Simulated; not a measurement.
**Run report: EuS2, single-point calculation**

EuS2 (Fm-3m, 3 atoms in the cell), computed with DFT PBEsol, scalar-relativistic, plane waves, PAW, spin-polarised.

The structure was built on a prototype by a generator; it need not be a known phase. It belongs to a series of runs on one base structure; here: volume 23.092 Å³/atom. Figures and captions count atoms from 1; the log counts them from 0 in places.

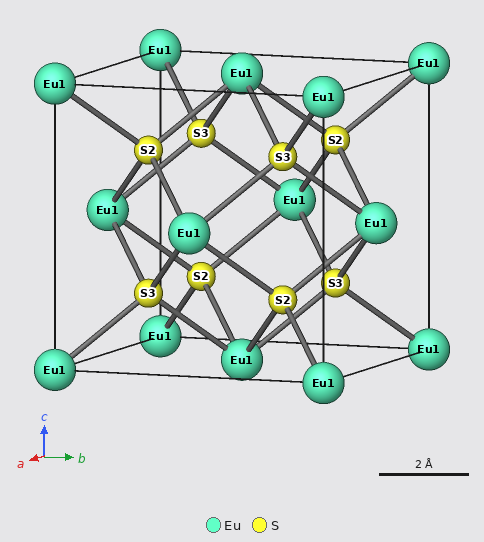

*The structure as given in the input (ball-and-stick view of the cell 4 times as large as that of the calculation, set on its symmetry axes, seen slightly off an axis; atoms are numbered from 1 in the order of the input). An atom can appear more than once, as a periodic image.*

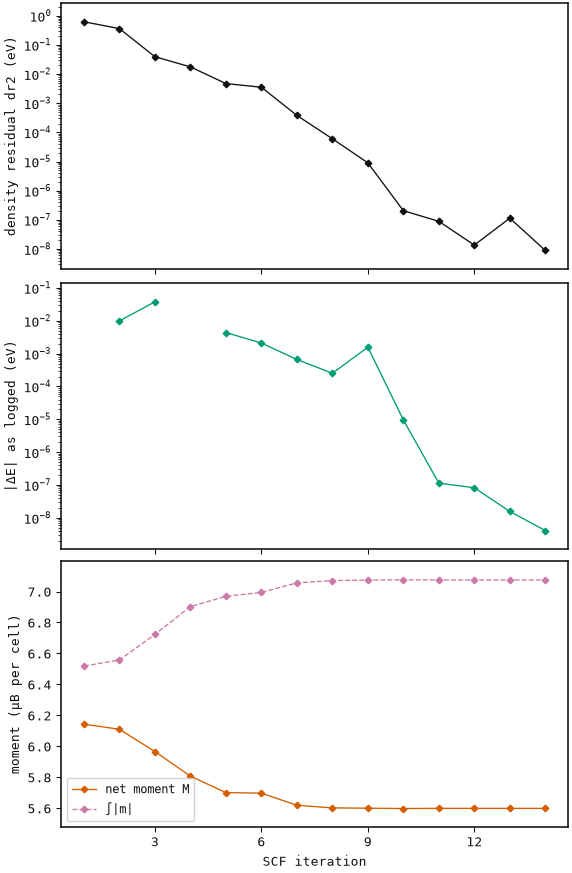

*Convergence of the self-consistent field: density residual dr2, size of the energy change and magnetic moment against the SCF iteration.*

The residual comes down, with one marked jump up, by a factor of about 8, at step 13. The net moment goes from 6.1 to 5.6 μB per cell.

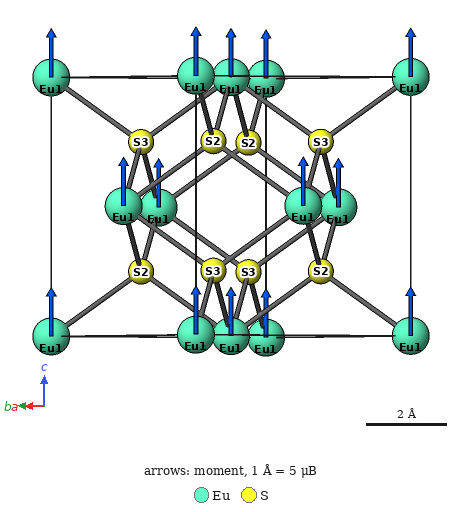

*Magnetic moments of the sites as blue arrows (ball-and-stick view of the cell 4 times as large as that of the calculation, set on its symmetry axes, seen at an oblique angle; atoms are numbered from 1 in the order of the input); small moments hardly show. The run is collinear, so the axis drawn is arbitrary.*

Site moments: Eu1 (6.26 μB); S2, S3 (−0.33 μB). They are counted near the atoms and needn't add up to the moment of the cell.

The input and output of the run follow.

Input:
```yaml
crystal:
  lattice:
    - [0.0, 3.2597325011, 3.2597325011]
    - [3.2597325011, 0.0, 3.2597325011]
    - [3.2597325011, 3.2597325011, 0.0]
  atoms:
    - { symbol: Eu, position: [0.0, 0.0, 0.0], spin: 6.92 }
    - { symbol: S, position: [0.25, 0.25, 0.25] }
    - { symbol: S, position: [0.75, 0.75, 0.75] }
basis:
  ecutwfc: 420
  ecutrho_ratio: 4
kpoints:
  mp_grid: { grid: [10, 10, 10] }
hamiltonian:
  xc: pbesol
scf:
  occupations: { method: gaussian, width: 0.05 }
output:
  forces: true
  stress: true
  eigenvalues: true
  populations: true
magnetization:
  spin_polarized: true
```

Command:
```bash
dft run input.yaml --threads 4 --pin off --max-ram 8192MiB --backend cpu --events-out ev --progress --plain --runs-dir out
```

Log:
```
Eu: projections on atomic orbitals take those of the free atom [Kr 4d10] 4f7 5s2 5p6 5d0 6s2, of charge +0.00 (hamiltonian.pseudopotentials.projection_atoms); the dataset's partial waves leave at most 1.0e-3 of an orbital's norm unspanned inside its sphere
Engine: dft, aarch64-unknown-linux-gnu
Pseudopotentials: kind: paw
Pseudopotential: Eu, paw, valence charge 17, recommended cutoff 420 eV (normal), Eu.paw
Pseudopotential: S, paw, valence charge 6, recommended cutoff 420 eV (normal), S.paw
Functional definition: PBEsol
  exchange = pbesol_x
  correlation = pbesol_c
Crystal: 3 atoms, lattice volume = 69.275 Å³
Basis set: ecut = 420 eV, 1363 PW (Γ), exchange–correlation on 64×64×64 points (8 copies of the dense FFT grid, shifted against one another)
Bands: 22, of which v1, the nominal top of the filled ones, is band 15 counted from 1 (14 counted from 0)
Symmetry: 48 space group operations
Space group: Fm-3m (ITA 225), of the structure as read, at distance tolerance 4.1e-5 Å
Magnetic group: BNS 225.116 (UNI 1618), of the structure as read, at distance tolerance 4.1e-5 Å
k-points: 47 of 1000
Non-local potential: Eu, projectors of the file, l = 0: 3, l = 1: 2, l = 2: 2, l = 3: 3
Non-local potential: S, projectors of the file, l = 0: 2, l = 1: 2, l = 2: 2
PAW form: soft (Blöchl's): semilocal exchange-correlation on the pseudo side does not see the compensation charge
PAW frozen core: Eu, regenerated for the run's functional, and the local potential with it (the file was generated under x = pbe(κ = 0.804, μ = 0.2195149727645171), c = pbe(β = 0.06672455060314922))
PAW frozen core: S, regenerated for the run's functional, and the local potential with it (the file was generated under x = pbe(κ = 0.804, μ = 0.2195149727645171), c = pbe(β = 0.06672455060314922))
PAW one-centre angular grid: Eu, 590 points (default); XC on 64 Gauss nodes
PAW one-centre angular grid: S, 110 points (default); XC on 64 Gauss nodes
Initial density: superposition of atomic densities (chi_scale 0.1, normalization cell)
Starting moments: Σ|m| = 6.92 μB on 1 of 3 sites
Initial wavefunctions: pseudopotential atomic-orbital guess
Functional: x = pbesol(κ = 0.804, μ = 0.12345679012345678), c = pbesol(β = 0.046)
iter 1 solved again at ethr=2.14e-3 eV; its pass at ethr=3.10e-3 eV (dr2=6.21e-1 eV) is discarded
SCF iter   1: F=—  HF=-10437.805767 eV  |F-HF|=—  |Δ(HF+E_count)|=         —  Δρ=1.97e-2 (↑1.73e-2 ↓1.97e-2)  dr2=6.22e-1  dr2_m=1.21e-1  M=6.143 μB ∫|m|=6.518 μB  β_m=0.30  ethr=2.14e-3  ⟨swp⟩=1.0  Hψ=12721  notcnv=0
Mixer restart at iter 1: flushing history
preconditioner: auto → Kerker (q_TF=auto, 2.360 Å⁻¹)  [metal: Δε(μ)=0.003 eV  Ē_g=10.581 eV  σ=0.050 eV  W_gap=0.03  n_scr=14 (ndim 8)  ℏωp=23.2 eV  f_vac=0.000  D(μ)=7.20/eV (n_scr^D=112)]
spin=Collinear: Kerker preconditioning applied to the charge; magnetization (m = ρ↑ − ρ↓) channel mixes plain (no charge-response kernel on spin).
SCF iter   2: F=—  HF=-10437.815658 eV  |F-HF|=—  |Δ(HF+E_count)|=   9.89e-3  Δρ=1.47e-2 (↑1.28e-2 ↓1.47e-2)  dr2=3.62e-1  dr2_m=6.53e-2  M=6.110 μB ∫|m|=6.558 μB  β_m=0.65  ethr=2.14e-3  ⟨swp⟩=1.5  Hψ=2409  notcnv=0
SCF iter   3: F=—  HF=-10437.853543 eV  |F-HF|=—  |Δ(HF+E_count)|=   3.79e-2  Δρ=3.69e-3 (↑3.69e-3 ↓2.72e-3)  dr2=3.93e-2  dr2_m=2.20e-3  M=5.966 μB ∫|m|=6.723 μB  β_m=0.82  ethr=1.25e-3  ⟨swp⟩=2.3  Hψ=3603  notcnv=0
SCF iter   4: F=—  HF=-10437.877133 eV  |F-HF|=—  |Δ(HF+E_count)|=         —  Δρ=3.65e-3 (↑3.65e-3 ↓2.02e-3)  dr2=1.76e-2  dr2_m=3.15e-3  M=5.807 μB ∫|m|=6.903 μB  β_m=0.82  ethr=1.35e-4  ⟨swp⟩=2.6  Hψ=3567  notcnv=0  defer=9
Mixer restart at iter 4: flushing history
SCF iter   5: F=—  HF=-10437.881503 eV  |F-HF|=—  |Δ(HF+E_count)|=   4.37e-3  Δρ=2.70e-3 (↑2.70e-3 ↓2.03e-3)  dr2=4.72e-3  dr2_m=2.64e-3  M=5.701 μB ∫|m|=6.969 μB  β_m=0.72  ethr=6.06e-5  ⟨swp⟩=2.8  Hψ=4588  notcnv=0  defer=9
SCF iter   6: F=—  HF=-10437.879392 eV  |F-HF|=—  |Δ(HF+E_count)|=   2.11e-3  Δρ=1.47e-3 (↑1.47e-3 ↓1.30e-3)  dr2=3.53e-3  dr2_m=8.72e-4  M=5.697 μB ∫|m|=6.994 μB  β_m=0.86  ethr=1.63e-5  ⟨swp⟩=2.1  Hψ=4301  notcnv=0  defer=9
SCF iter   7: F=—  HF=-10437.880055 eV  |F-HF|=—  |Δ(HF+E_count)|=   6.63e-4  Δρ=4.65e-4 (↑3.73e-4 ↓4.65e-4)  dr2=3.81e-4  dr2_m=7.93e-5  M=5.619 μB ∫|m|=7.056 μB  β_m=0.93  ethr=1.22e-5  ⟨swp⟩=2.5  Hψ=3729  notcnv=0  defer=10
SCF iter   8: F=—  HF=-10437.880307 eV  |F-HF|=—  |Δ(HF+E_count)|=   2.52e-4  Δρ=1.20e-4 (↑1.20e-4 ↓1.03e-4)  dr2=6.03e-5  dr2_m=1.93e-6  M=5.602 μB ∫|m|=7.071 μB  β_m=0.96  ethr=1.32e-6  ⟨swp⟩=2.2  Hψ=2867  notcnv=0  defer=10
SCF iter   9: F=—  HF=-10437.881880 eV  |F-HF|=—  |Δ(HF+E_count)|=   1.57e-3  Δρ=6.23e-5 (↑6.23e-5 ↓2.74e-5)  dr2=9.00e-6  dr2_m=4.75e-7  M=5.600 μB ∫|m|=7.074 μB  β_m=0.98  ethr=2.08e-7  ⟨swp⟩=2.1  Hψ=2928  notcnv=0  defer=10
SCF iter  10: F=—  HF=-10437.881890 eV  |F-HF|=—  |Δ(HF+E_count)|=   9.59e-6  Δρ=1.57e-5 (↑1.57e-5 ↓1.16e-5)  dr2=2.06e-7  dr2_m=9.58e-8  M=5.598 μB ∫|m|=7.076 μB  β_m=0.99  ethr=3.10e-8  ⟨swp⟩=2.1  Hψ=3350  notcnv=0  defer=10
SCF iter  11: F=—  HF=-10437.881890 eV  |F-HF|=—  |Δ(HF+E_count)|=   1.14e-7  Δρ=1.11e-5 (↑1.11e-5 ↓1.29e-6)  dr2=8.86e-8  dr2_m=1.84e-8  M=5.599 μB ∫|m|=7.075 μB  β_m=1.00  ethr=7.10e-10  ⟨swp⟩=2.5  Hψ=3563  notcnv=0  defer=10
SCF iter  12: F=—  HF=-10437.881890 eV  |F-HF|=—  |Δ(HF+E_count)|=   8.24e-8  Δρ=4.45e-6 (↑4.45e-6 ↓1.33e-6)  dr2=1.36e-8  dr2_m=3.12e-9  M=5.599 μB ∫|m|=7.075 μB  β_m=1.00  ethr=3.05e-10  ⟨swp⟩=2.0  Hψ=3433  notcnv=0  defer=10
SCF iter  13: F=—  HF=-10437.881890 eV  |F-HF|=—  |Δ(HF+E_count)|=   1.56e-8  Δρ=1.22e-5 (↑1.22e-5 ↓1.57e-6)  dr2=1.14e-7  dr2_m=2.35e-8  M=5.599 μB ∫|m|=7.075 μB  β_m=0.98  ethr=4.68e-11  ⟨swp⟩=2.0  Hψ=3430  notcnv=0  defer=10
SCF iter  14: F=-10437.881890 eV  HF=-10437.881890 eV  |F-HF|=9.18e-9  |Δ(HF+E_count)|=   4.11e-9  Δρ=3.42e-6 (↑3.42e-6 ↓4.43e-7)  dr2=8.87e-9  dr2_m=1.84e-9  M=5.599 μB ∫|m|=7.075 μB  ethr=4.68e-11  ⟨swp⟩=2.5  Hψ=5412  notcnv=0
SCF 1 converged in 14 iterations: F = -10437.881890 eV  dr2 = 8.87e-9
  greatest PAW one-centre occupation: 1.000 electrons in one spin orbital (limit 2), on the Eu atom at site 0 (counted from 0), in its partial waves of l = 0
SCF converged after 14 iterations
Magnetization: 5.5989 μB (17.2994 up, 11.7006 down)
Absolute magnetization: 7.0743 μB (∫|ρ↑−ρ↓|, with the PAW one-centre terms)
Spin contamination: 0.6783 ħ² per cell (⟨S²⟩ above its minimum at these occupations)
Per-site moments (μB) at R_I (Å): [(6.259671762715916, 1.164492101641434), (-0.3268501951448115, 1.1644921016414342), (-0.32685019514481084, 1.164492101641434)]
Free energy (F): -10437.881890 eV
Harris-Foulkes:  -10437.881890 eV  (|F-HF|=9.18e-9)
Internal energy: -10437.873669 eV  (E = F + TS)
E sigma→0 (E₀):  -10437.877779 eV
Entropy (-TS):   -0.008221 eV (-2.740 meV/atom)
Fermi energy:    7.957461 eV
--- Per-component energies (eV) ---
  E_band       = -26.518224
  E_kinetic    = 577.010873
  E_local      = -2350.055888  (includes V_loc(G=0)·N_el)
  E_nonlocal   = 506.663265
  E_hartree    = 919.760579
  E_xc         = -374.578697
  E_vxc        = -385.273116  (∫ρ·V_xc dr)
  E_paw        = -7441.539380  (= ΣΔE_a)
  E_vpaw       = -214.389470  (= ΣTr[D̂ρ^β])
  E_aug_tail   = 0.000003  (compensation charges beyond the density's cutoff)
  E_ewald      = -2275.845155
  E_core_change = 0.710730  (= ΣΔE_core)
  E_smearing   = -0.008221  (= −TS)
  E_closure    = 0.000000  (closes the sum)
  Σ components = -10437.881890   (vs F -10437.881890, Δ=0.00e0)
--- Forces (eV/Å), atoms counted from 1 ---
  atom   1  Eu    -0.00000000     0.00000000     0.00000000
  atom   2  S      0.00000000    -0.00000000    -0.00000000
  atom   3  S      0.00000000     0.00000000     0.00000000
  max |Σ_I F_I| component: 1.85e-17 eV/Å
--- Stress (GPa, compression-positive) ---
        0.029048      -0.000000       0.000000
        0.000000       0.029048       0.000000
        0.000000      -0.000000       0.029048
  P = ⅓ Tr σ = 0.0290 GPa (0.290 kbar)
--- Band table (eV; the first three rows and the last of 94) ---
  k-point 0 ↑: bands = ["-32.6807", "-11.2799", "-11.2799", "-11.2799", "-4.4514", "-2.0842", "4.6609", "4.6609", "4.6609", "7.1669", "7.1669", "7.1669", "7.4538", "7.4538", "7.4538", "7.6916", "8.8060", "8.8060", "8.8060", "11.0649", "11.0649", "13.6215"]
  k-point 1 ↑: bands = ["-32.6803", "-11.3016", "-11.2821", "-11.2821", "-4.3639", "-2.1688", "4.7226", "4.7226", "4.8359", "7.1282", "7.1446", "7.1446", "7.4539", "7.4540", "7.4540", "7.7036", "8.5926", "8.6073", "8.6073", "11.3333", "11.3333", "13.9159"]
  k-point 2 ↑: bands = ["-32.6791", "-11.3569", "-11.2879", "-11.2879", "-4.1291", "-2.3748", "4.8937", "4.8937", "5.2718", "6.9900", "7.0586", "7.0586", "7.4544", "7.4573", "7.4573", "7.7388", "8.1455", "8.2611", "8.2611", "11.8094", "11.8094", "13.4984"]
  k-point 46 ↓: bands = ["-29.8747", "-9.5435", "-9.4421", "-9.3245", "-3.2753", "-3.1927", "4.0545", "4.7154", "6.0236", "6.6734", "7.7074", "8.2949", "11.6856", "11.9270", "11.9279", "11.9850", "12.0282", "12.0518", "12.0743", "12.5630", "13.2392", "14.0976"]
--- Löwdin populations: 3 sites ---
  site symbol       q [e]    m [muB]
     0     Eu     16.9315     6.4074
     1      S      5.9978    -0.4125
     2      S      5.9978    -0.4125
  spilling = 0.002510 (of n_electrons = 29.000000)
```

File populations.tsv:
```
# site	symbol	l	j	q_up	q_dn
# orbitals = lowdin
# n_electrons = 29.000000
# spilling = 0.002510
# projection_atom_Eu: [Kr 4d10] 4f7 5s2 5p6 5d0 6s2
0	Eu	0_5S	-	0.978258	0.982103
0	Eu	0_6S	-	0.231408	0.213789
0	Eu	1_5P	-	2.987430	2.991658
0	Eu	2_5D	-	1.033688	0.969477
0	Eu	3_4F	-	6.438647	0.105050
1	S	0_3S	-	0.817135	0.827222
1	S	1_3P	-	1.975526	2.377965
2	S	0_3S	-	0.817135	0.827222
2	S	1_3P	-	1.975526	2.377965
```

Results in brief:

```csv
quantity,value
outcome,converged
space group (tolerance 0.01 Å),Fm-3m (225)
electrons treated,29
free energy,−10437.8819 eV
Fermi energy,7.957 eV
gap on the k-point mesh,none (metallic)
net moment of the cell,5.60 μB
integrated absolute moment,7.07 μB
pressure,0.03 GPa
largest force (length of the vector),under 0.001 eV/Å
hardware,"4 threads of Arm Neoverse V2, 24 GiB of memory available, shared host"
wall time,3.7 s (CPU time 13 s)
peak memory,0.49 GiB
```
